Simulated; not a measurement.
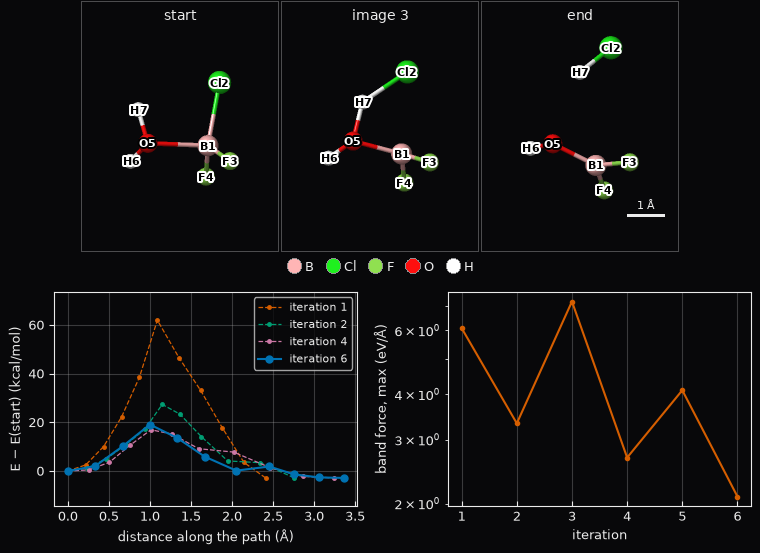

A search for the minimum-energy path of BH₂OClF₂ by the nudged elastic band. Images are numbered from 0 (start) to 10 (end). The plot follows the band through its iterations. A ball-and-stick model, seen face on.

The calculation used an electronic-structure code, RKS r2SCAN-D4/def2-SVP. Settings: 9 movable images; climbing image; force threshold 0.05 eV/Å; iteration limit 6; starting path through a guess of the saddle point.

Question: How did the profile develop, and is the result final?

Answer: The result isn't final. The band hadn't converged when the run stopped after 6 iterations. The largest component of the band force went from 6.1 to 2.1 eV/Å. The barrier read from it is provisional: over the last two iterations the highest image moved from 16.9 kcal/mol to 19.1 kcal/mol. The iteration limit was low. The first iteration put the highest image at 62.0 kcal/mol. The highest point, image 3, lies 19.1 kcal/mol above the start and 21.9 kcal/mol above the end; the end is at −2.9 kcal/mol relative to the start. The profile has 2 maxima (images 3, 7) with a dip at image 6 (+0.1 kcal/mol), which on an unconverged band is provisional.

Run time: the r2SCAN-D4/def2-SVP path search behind this (7 atoms in its input) lasted 1.9 min of wall time on 2 threads of Intel Xeon Platinum 8259CL (Skylake/Cascade Lake), with a peak memory of 0.15 GiB. The host was shared, and the program was a development build.
